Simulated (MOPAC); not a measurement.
# Si2H2F4 (SMILES F[SiH2][Si](F)(F)F): levels of theory compared

Aim: a comparison of 3 runs (AM1, PM6, PM7) of Si2H2F4. 

The results are computed with MOPAC 23.2.5.

8 further runs of the same task are left out: 2 that didn't finish, 6 set aside as unsound or not needed.

## (1) The system as given

Si2H2F4: 8 atoms, total charge 0, spin state singlet. As SMILES, `F[SiH2][Si](F)(F)F`. The coordinates come from a GFN2-xTB relaxation.

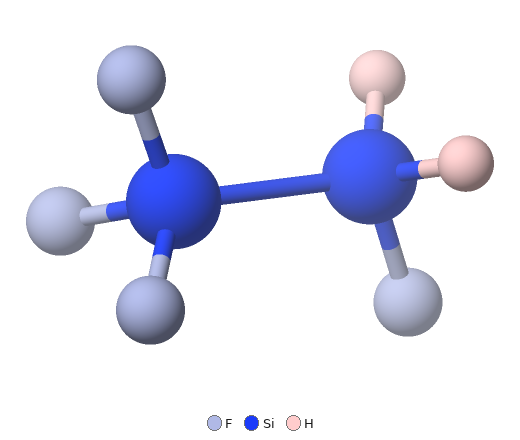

The structure, seen from a chosen angle (fluorine light blue, silicon blue, hydrogen pink).

## (2) Energy and gradient at AM1 (run 1)

The input, calc.mop:

```
AM1 DISP GRADIENTS BONDS 1SCF AUX(PRECISION=6) THREADS=1
gradient of F4H2Si2

F -0.773150 1 -1.879740 1 1.008730 1
Si 0.401680 1 -1.091530 1 0.247500 1
Si -0.327560 1 1.005080 1 -0.243280 1
F -1.569060 1 1.163120 1 -1.224570 1
F 0.804960 1 1.834680 1 -0.993890 1
F -0.722010 1 1.972020 1 0.955490 1
H 1.516350 1 -1.106030 1 1.189140 1
H 0.668800 1 -1.897590 1 -0.939120 1
```

The run is started by

```sh
$ mopac calc.mop
```

calc.out:

```text
MOPAC v23.2.5
AM1 CALCULATION RESULTS
[...]
           Empirical Formula: H2 F4 Si2  =     8 atoms
      MOLECULAR POINT GROUP   :   Cs
[...]
     SCF FIELD WAS ACHIEVED
[...]
                              SUM =       -324.25222 KCAL/MOL = FINAL HEAT OF FORMATION
          TOTAL ENERGY            =      -2141.21535 EV
          ELECTRONIC ENERGY       =      -5185.22901 EV
          CORE-CORE REPULSION     =       3044.01365 EV
          COSMO AREA              =        134.23 SQUARE ANGSTROMS
          COSMO VOLUME            =        127.04 CUBIC ANGSTROMS
          GRADIENT NORM           =        114.03856          =       40.31872 PER ATOM
          IONIZATION POTENTIAL    =         10.560477 EV
          HOMO LUMO ENERGIES (EV) =        -10.560 -2.078
          NO. OF FILLED LEVELS    =         19
          MOLECULAR WEIGHT        =        134.1804         POINT GROUP:  Cs
[...]
                             CARTESIAN COORDINATES
   1    F       -0.773150000    -1.879740000     1.008730000
   2   Si        0.401680000    -1.091530000     0.247500000
   3   Si       -0.327560000     1.005080000    -0.243280000
   4    F       -1.569060000     1.163120000    -1.224570000
   5    F        0.804960000     1.834680000    -0.993890000
   6    F       -0.722010000     1.972020000     0.955490000
   7    H        1.516350000    -1.106030000     1.189140000
   8    H        0.668800000    -1.897590000    -0.939120000
           Empirical Formula: H2 F4 Si2  =     8 atoms
      MOLECULAR POINT GROUP   :   Cs
[...]
 DIPOLE           X         Y         Z       TOTAL
 POINT-CHG.     1.610     0.156    -0.686     1.757
 HYBRID        -0.234    -0.686     0.348     0.804
 SUM            1.376    -0.530    -0.337     1.513
[...]
 * JOB ENDED NORMALLY *
[...]
```

It took 0.04 s on 1 thread of AMD EPYC 7R43 (Zen 3), shared host.

## (3) Energy and forces at PM6 (run 2)

The input, calc.mop:

```
PM6 1SCF BONDS GRADIENTS DISP AUX(PRECISION=6) THREADS=1
F4H2Si2, PM6

F     -0.773150 1    -1.879740 1     1.008730 1
Si     0.401680 1    -1.091530 1     0.247500 1
Si    -0.327560 1     1.005080 1    -0.243280 1
F     -1.569060 1     1.163120 1    -1.224570 1
F      0.804960 1     1.834680 1    -0.993890 1
F     -0.722010 1     1.972020 1     0.955490 1
H      1.516350 1    -1.106030 1     1.189140 1
H      0.668800 1    -1.897590 1    -0.939120 1
```

The run is started by

```sh
$ mopac calc.mop
```

calc.out:

```text
MOPAC v23.2.5
PM6 CALCULATION RESULTS
[...]
           Empirical Formula: H2 F4 Si2  =     8 atoms
      MOLECULAR POINT GROUP   :   Cs
[...]
     SCF FIELD WAS ACHIEVED
[...]
                              SUM =       -369.49989 KCAL/MOL = FINAL HEAT OF FORMATION
          TOTAL ENERGY            =      -2065.19959 EV
          ELECTRONIC ENERGY       =      -4810.55186 EV
          CORE-CORE REPULSION     =       2745.35226 EV
          COSMO AREA              =        134.23 SQUARE ANGSTROMS
          COSMO VOLUME            =        127.04 CUBIC ANGSTROMS
          GRADIENT NORM           =         51.73320          =       18.29045 PER ATOM
          IONIZATION POTENTIAL    =          9.883029 EV
          HOMO LUMO ENERGIES (EV) =         -9.883 -1.042
          NO. OF FILLED LEVELS    =         19
          MOLECULAR WEIGHT        =        134.1804         POINT GROUP:  Cs
[...]
                             CARTESIAN COORDINATES
   1    F       -0.773150000    -1.879740000     1.008730000
   2   Si        0.401680000    -1.091530000     0.247500000
   3   Si       -0.327560000     1.005080000    -0.243280000
   4    F       -1.569060000     1.163120000    -1.224570000
   5    F        0.804960000     1.834680000    -0.993890000
   6    F       -0.722010000     1.972020000     0.955490000
   7    H        1.516350000    -1.106030000     1.189140000
   8    H        0.668800000    -1.897590000    -0.939120000
           Empirical Formula: H2 F4 Si2  =     8 atoms
      MOLECULAR POINT GROUP   :   Cs
[...]
 DIPOLE           X         Y         Z       TOTAL
 POINT-CHG.     2.992    -2.388    -0.292     3.839
 HYBRID        -1.129     0.610     0.223     1.302
 SUM            1.863    -1.778    -0.069     2.577
[...]
 * JOB ENDED NORMALLY *
[...]
```

Run time: 0.04 s. Hardware: 1 thread of AMD EPYC 7R43 (Zen 3), shared host.

## (4) Energy and gradient at PM7 (run 3)

The input, job.mop:

```
PM7 1SCF DISP GRADIENTS BONDS AUX(PRECISION=9) THREADS=1
F4H2Si2, PM7

F -0.773150 1 -1.879740 1 1.008730 1
Si 0.401680 1 -1.091530 1 0.247500 1
Si -0.327560 1 1.005080 1 -0.243280 1
F -1.569060 1 1.163120 1 -1.224570 1
F 0.804960 1 1.834680 1 -0.993890 1
F -0.722010 1 1.972020 1 0.955490 1
H 1.516350 1 -1.106030 1 1.189140 1
H 0.668800 1 -1.897590 1 -0.939120 1
```

The run is started by

```sh
$ mopac job.mop
```

job.out:

```text
MOPAC v23.2.5
PM7 CALCULATION RESULTS
[...]
           Empirical Formula: H2 F4 Si2  =     8 atoms
      MOLECULAR POINT GROUP   :   Cs
[...]
     SCF FIELD WAS ACHIEVED
[...]
                              SUM =       -375.37430 KCAL/MOL = FINAL HEAT OF FORMATION
          TOTAL ENERGY            =      -2100.35769 EV
          ELECTRONIC ENERGY       =      -5052.47803 EV
          CORE-CORE REPULSION     =       2952.12034 EV
          COSMO AREA              =        134.23 SQUARE ANGSTROMS
          COSMO VOLUME            =        127.04 CUBIC ANGSTROMS
          GRADIENT NORM           =         68.20169          =       24.11294 PER ATOM
          IONIZATION POTENTIAL    =         12.817280 EV
          HOMO LUMO ENERGIES (EV) =        -12.817 -1.034
          NO. OF FILLED LEVELS    =         19
          MOLECULAR WEIGHT        =        134.1804         POINT GROUP:  Cs
[...]
                             CARTESIAN COORDINATES
   1    F       -0.773150000    -1.879740000     1.008730000
   2   Si        0.401680000    -1.091530000     0.247500000
   3   Si       -0.327560000     1.005080000    -0.243280000
   4    F       -1.569060000     1.163120000    -1.224570000
   5    F        0.804960000     1.834680000    -0.993890000
   6    F       -0.722010000     1.972020000     0.955490000
   7    H        1.516350000    -1.106030000     1.189140000
   8    H        0.668800000    -1.897590000    -0.939120000
           Empirical Formula: H2 F4 Si2  =     8 atoms
      MOLECULAR POINT GROUP   :   Cs
[...]
 DIPOLE           X         Y         Z       TOTAL
 POINT-CHG.     3.651    -3.031    -0.317     4.756
 HYBRID        -1.412     1.340     0.064     1.948
 SUM            2.239    -1.691    -0.252     2.817
[...]
 * JOB ENDED NORMALLY *
[...]
```

Wall time 0.04 s (1 thread of AMD EPYC 7R43 (Zen 3), shared host).

## (5) All runs side by side

| run | level | heat of formation (kcal/mol) | dipole moment (D) | HOMO energy (eV) | LUMO energy (eV) | wall time |
| --- | --- | --- | --- | --- | --- | --- |
| 1 | AM1 | -324.25 | 1.51 | -10.56 | -2.08 | 0.04 s |
| 2 | PM6 | -369.50 | 2.58 | -9.88 | -1.04 | 0.04 s |
| 3 | PM7 | -375.37 | 2.82 | -12.82 | -1.03 | 0.04 s |

## (6) Outcome

| quantity | value |
| --- | --- |
| run 3: total energy | -77.18672 Eh |
| run 3: dipole moment | 2.82 D |
| run 3: HOMO energy | -12.82 eV |
| run 3: LUMO energy | -1.03 eV |
| run 3: HOMO–LUMO gap | 11.78 eV |
| run 3: dispersion energy | -1.57 kJ/mol |
| run 3: heat of formation at this unrelaxed shape | -375.4 kcal/mol |
| run 3: largest force on an atom | 1.672 eV/Å |

**Reading.** The dipole moment (its size) runs from 1.51 D (AM1) to 2.82 D (PM7). The HOMO–LUMO gap runs from 8.48 eV (AM1) to 11.78 eV (PM7). Force-field and semi-empirical energies have zeros of their own, so their totals don't compare. All runs together took 0.12 s, the longest 0.04 s.
